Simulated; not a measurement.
Single-point calculation of GaSb

- system: GaSb (slab, 2 atoms in the cell)
- method: DFT PBE, scalar-relativistic, plane waves, PAW, no spin polarisation

Figures and captions count atoms from 1; the log counts them from 0 in places.

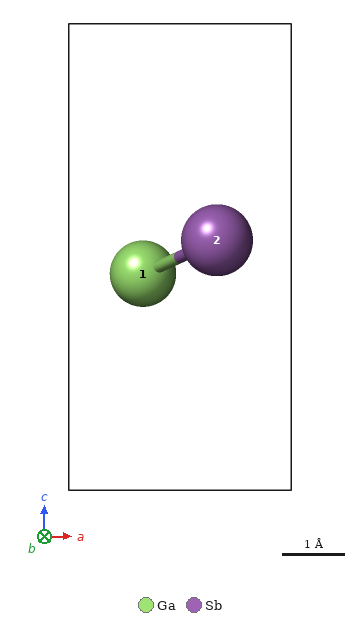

The structure (ball-and-stick view of the cell of the calculation, with the vacuum cut short, along the b axis; atoms are numbered from 1 in the order of the input). An atom can appear more than once, as a periodic image.

Input file:
```yaml
crystal:
  lattice:
    - [4.145302, 0.0, 0.0]
    - [-2.072651, 3.589937, 0.0]
    - [0.0, 0.0, 18.0]
  atoms:
    - { symbol: Ga, position: [0.33333333, 0.66666667, 0.5] }
    - { symbol: Sb, position: [0.66666667, 0.33333333, 0.529986] }
  periodic: [true, true, false]
basis:
  ecutwfc: 420
kpoints:
  mp_grid: { grid: [6, 6, 1] }
hamiltonian:
  xc: pbe
scf:
  occupations: { method: gaussian, width: 0.1 }
output:
  forces: true
  stress: true
  eigenvalues: true
```

Launch command:
```bash
dft run input.yaml --threads 4 --pin off --max-ram 11264MiB --backend cpu --events-out ev --progress --plain --runs-dir out
```

Output:
```
Warning: crystal.periodic: the lattice vector that does not repeat stood 0.000° off the slab's normal, 18.000 Å along it as the deck builds it. The run solves the slab on a vector along the normal, 24.879 Å long, with every atom where it was (on the deck's vector they left 17.46 Å outside them, and the widest stretch free of ions among them is 0.54 Å). A fractional position that the run reports is one of the run's cell, which starts as this one, and not of the deck's: it goes into a deck with that cell's vectors. The slab on that cell runs as it stands in a deck that lists each atom with its symbol and moment, types crystal.periodic and leaves out crystal.checkpoint, crystal.saddle_side, crystal.structure_sha256, crystal.space_group, crystal.setting, crystal.reduce_to_primitive, crystal.supercell, crystal.defects and each atom's wyckoff. Where those keys changed the vectors of the plane, lay the indices of each lattice_plane and lattice_line anew on these rows. Along the normal they count this vector already. An outside_sphere can name other atoms there (type this run's as sites). In the order of the run's atom list the slab is: crystal.lattice: [[4.145302, 0.0, 0.0], [-2.072651, 3.589937, 0.0], [0.0, -0.0, 24.879496]]; position: [0.3333333300000001, 0.6666666700000002, 0.36174366233142347]; position: [0.66666667, 0.3333333300000001, 0.38343815324876357];
crystal.periodic: the lattice vector that does not repeat stood 0.000° off the slab's normal, 18.000 Å along it as the deck builds it. The run solves the slab on a vector along the normal, 24.879 Å long, with every atom where it was (on the deck's vector they left 17.46 Å outside them, and the widest stretch free of ions among them is 0.54 Å). A fractional position that the run reports is one of the run's cell, which starts as this one, and not of the deck's: it goes into a deck with that cell's vectors. The slab on that cell runs as it stands in a deck that lists each atom with its symbol and moment, types crystal.periodic and leaves out crystal.checkpoint, crystal.saddle_side, crystal.structure_sha256, crystal.space_group, crystal.setting, crystal.reduce_to_primitive, crystal.supercell, crystal.defects and each atom's wyckoff. Where those keys changed the vectors of the plane, lay the indices of each lattice_plane and lattice_line anew on these rows. Along the normal they count this vector already. An outside_sphere can name other atoms there (type this run's as sites). In the order of the run's atom list the slab is: crystal.lattice: [[4.145302, 0.0, 0.0], [-2.072651, 3.589937, 0.0], [0.0, -0.0, 24.879496]]; position: [0.3333333300000001, 0.6666666700000002, 0.36174366233142347]; position: [0.66666667, 0.3333333300000001, 0.38343815324876357];
Engine: dft, x86_64-unknown-linux-gnu
Pseudopotentials: kind: paw
Pseudopotential: Ga, paw, valence charge 13, recommended cutoff 420 eV (normal), Ga.paw
Pseudopotential: Sb, paw, valence charge 15, recommended cutoff 420 eV (normal), Sb.paw
Functional definition: PBE
  parameter kappa = 0.804
  parameter beta = 0.06672455060314922
  exchange = pbe_x(kappa = kappa, mu = beta*pi^2/3)
  correlation = pbe_c(beta = beta)
Crystal: 2 atoms, lattice volume = 370.241 Å³
Basis set: ecut = 420 eV, 7103 PW (Γ), exchange–correlation on 60×60×360 points (8 copies of the dense FFT grid, shifted against one another)
Bands: 18, of which v1, the nominal top of the filled ones, is band 14 counted from 1 (13 counted from 0)
Symmetry: 6 space group operations
Space group: P3m1 (ITA 156), of the structure as read, at distance tolerance 7.2e-5 Å
k-points: 7 of 36 (time reversal used)
Non-local potential: Ga, projectors of the file, l = 0: 2, l = 1: 2, l = 2: 3, l = 3: 1
Non-local potential: Sb, projectors of the file, l = 0: 2, l = 1: 2, l = 2: 2, l = 3: 2
PAW form: soft (Blöchl's): semilocal exchange-correlation on the pseudo side does not see the compensation charge
PAW one-centre angular grid: Ga, 590 points (default); XC on 64 Gauss nodes
PAW one-centre angular grid: Sb, 590 points (default); XC on 64 Gauss nodes
Initial density: superposition of atomic densities (neutral atoms: chi_scale 0, normalization atom), corrected by the library's trained network
Initial wavefunctions: pseudopotential atomic-orbital guess
Functional: x = pbe(κ = 0.804, μ = 0.2195149727645171), c = pbe(β = 0.06672455060314922)
SCF iter   1: F=—  HF=-10266.764081 eV  |F-HF|=—  |Δ(HF+E_count)|=         —  Δρ=7.54e-4  dr2=3.91e-3  ethr=1.77e-3  ⟨swp⟩=11.0  Hψ=928  notcnv=0
preconditioner: auto → Resta (q_TF=auto, 1.774 Å⁻¹)  ε∞=1.3  [insulator: Δε(μ)=1.426 eV  Ē_g=14.242 eV  σ=0.100 eV  W_gap=1.00  n_scr=32 (ndim 8)  ℏωp=8.2 eV  f_vac=0.800  D(μ)=0.00/eV (n_scr^D=0)  ε∞_Penn≈1.3  vacuum switching on, ρ_ref=1.5e-2 e/Å³]
SCF iter   2: F=—  HF=-10266.766201 eV  |F-HF|=—  |Δ(HF+E_count)|=   2.12e-3  Δρ=4.26e-4  dr2=2.52e-3  ethr=1.40e-5  ⟨swp⟩=3.1  Hψ=336  notcnv=0
SCF iter   3: F=—  HF=-10266.766404 eV  |F-HF|=—  |Δ(HF+E_count)|=   2.03e-4  Δρ=2.49e-4  dr2=7.24e-4  ethr=9.02e-6  ⟨swp⟩=3.4  Hψ=249  notcnv=0
SCF iter   4: F=—  HF=-10266.766706 eV  |F-HF|=—  |Δ(HF+E_count)|=   3.02e-4  Δρ=1.30e-4  dr2=1.41e-4  ethr=2.59e-6  ⟨swp⟩=2.6  Hψ=175  notcnv=0
SCF iter   5: F=—  HF=-10266.766830 eV  |F-HF|=—  |Δ(HF+E_count)|=   1.24e-4  Δρ=4.65e-5  dr2=2.21e-5  ethr=5.03e-7  ⟨swp⟩=2.9  Hψ=215  notcnv=0
SCF iter   6: F=—  HF=-10266.766851 eV  |F-HF|=—  |Δ(HF+E_count)|=   2.17e-5  Δρ=1.36e-5  dr2=7.18e-7  ethr=7.89e-8  ⟨swp⟩=3.3  Hψ=274  notcnv=0
iter 7 met the thresholds in force, and the SCF goes on: an eigenvalue changes by 16.37 meV, over its tolerance of 10.00 meV (output.eigenvalues, Limitations)
SCF iter   7: F=-10266.766852 eV  HF=-10266.766851 eV  |F-HF|=3.54e-7  |Δ(HF+E_count)|=   1.26e-7  Δρ=2.38e-6  dr2=1.93e-8  ethr=3.57e-10  ⟨swp⟩=13.4  Hψ=908  notcnv=0
SCF iter   8: F=-10266.766852 eV  HF=-10266.766852 eV  |F-HF|=6.58e-8  |Δ(HF+E_count)|=   3.02e-7  Δρ=7.65e-7  dr2=2.17e-9  ethr=6.91e-11  ⟨swp⟩=6.1  Hψ=581  notcnv=0
SCF 1 converged in 8 iterations: F = -10266.766852 eV  dr2 = 2.17e-9
  greatest PAW one-centre occupation: 0.995 electrons in one spin orbital (limit 2), on the Sb atom at site 1 (counted from 0), in its partial waves of l = 2
SCF converged after 8 iterations
an eigenvalue changed by more than its tolerance at an iteration that met the thresholds in force, so the SCF went on 1 time: the last check found none over its tolerance
Free energy (F): -10266.766852 eV
Harris-Foulkes:  -10266.766852 eV  (|F-HF|=6.58e-8)
Internal energy: -10266.766852 eV  (E = F + TS)
E sigma→0 (E₀):  -10266.766852 eV
Fermi energy:    -4.185287 eV
--- Per-component energies (eV) ---
  E_band       = -599.429336
  E_kinetic    = 324.850425
  E_local      = -30094.166749  (includes V_loc(G=0)·N_el)
  E_nonlocal   = 786.504728
  E_hartree    = 14721.090074
  E_xc         = -208.068304
  E_vxc        = -154.784491  (∫ρ·V_xc dr)
  E_paw        = -6563.185081  (= ΣΔE_a)
  E_vpaw       = -904.014717  (= ΣTr[D̂ρ^β])
  E_aug_tail   = -0.000116  (compensation charges beyond the density's cutoff)
  E_ewald      = 10766.208172
  E_smearing   = -0.000000  (= −TS)
  E_closure    = 0.000000  (closes the sum)
  Σ components = -10266.766852   (vs F -10266.766852, Δ=0.00e0)
--- Forces (eV/Å), atoms counted from 1 ---
  atom   1  Ga    -0.00000000     0.00000000    -0.73265859
  atom   2  Sb     0.00000000    -0.00000000     0.73267364
  max |Σ_I F_I| component: 1.51e-5 eV/Å
--- 2D stress c σ (N/m, compression-positive) ---
        5.033429       0.000000       0.000000
        0.000000       5.033429       0.000000
        0.000000       0.000000       0.000000
  P = ½ c Tr σ = 5.0334 N/m
--- Band table (eV; the first three rows and the last of 7) ---
  k-point 0: bands = ["-33.0456", "-33.0456", "-32.9668", "-32.9585", "-32.9585", "-19.6651", "-19.6029", "-19.6029", "-19.5479", "-19.5479", "-15.5882", "-7.4305", "-4.9349", "-4.9349", "-3.3302", "-1.7403", "-0.4359", "-0.4359"]
  k-point 1: bands = ["-33.0464", "-33.0438", "-32.9654", "-32.9591", "-32.9585", "-19.6605", "-19.6043", "-19.5967", "-19.5499", "-19.5453", "-15.3015", "-7.6740", "-6.6440", "-5.4945", "-2.1708", "-1.5635 (-1.5635°)", "-0.0764", "0.0761"]
  k-point 2: bands = ["-33.0479", "-33.0401", "-32.9626", "-32.9604", "-32.9585", "-19.6574", "-19.6026", "-19.5871", "-19.5538", "-19.5370", "-14.4994", "-9.8880", "-6.2774", "-6.1461", "-2.7832", "-1.9782", "0.0927", "1.0141"]
  k-point 6: bands = ["-33.0435", "-33.0428", "-32.9606", "-32.9602", "-32.9597", "-19.6508", "-19.6022", "-19.5849", "-19.5578", "-19.5280", "-13.3667", "-11.3068", "-8.3651", "-4.8940", "-3.4765", "0.0067", "1.7910", "2.0547"]
  ° read free of the cell's end (the report's vacuum.weakly_bound_levels)
```

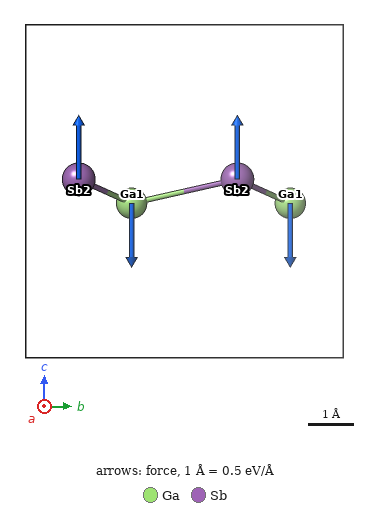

Forces on the atoms as blue arrows (ball-and-stick view of the 1 × 2 repeat of the cell, with the vacuum cut short, along the a axis; atoms are numbered from 1 in the order of the input). The largest act on Sb2 (0.73 eV/Å); Ga1 (0.73 eV/Å). The geometry is not a stationary point of this energy.

Summary:

| quantity | value |
| --- | --- |
| outcome | converged |
| electrons treated | 28 |
| free energy | −10266.7669 eV |
| Fermi energy | −4.185 eV |
| gap on the k-point mesh | 1.42 eV |
| largest force (length of the vector) | 0.733 eV/Å |
| hardware | 4 threads of AMD EPYC (Zen 5), 32 GiB of memory available, shared host |
| wall time | 0.96 s (CPU time 3.3 s) |
| peak memory | 0.63 GiB |
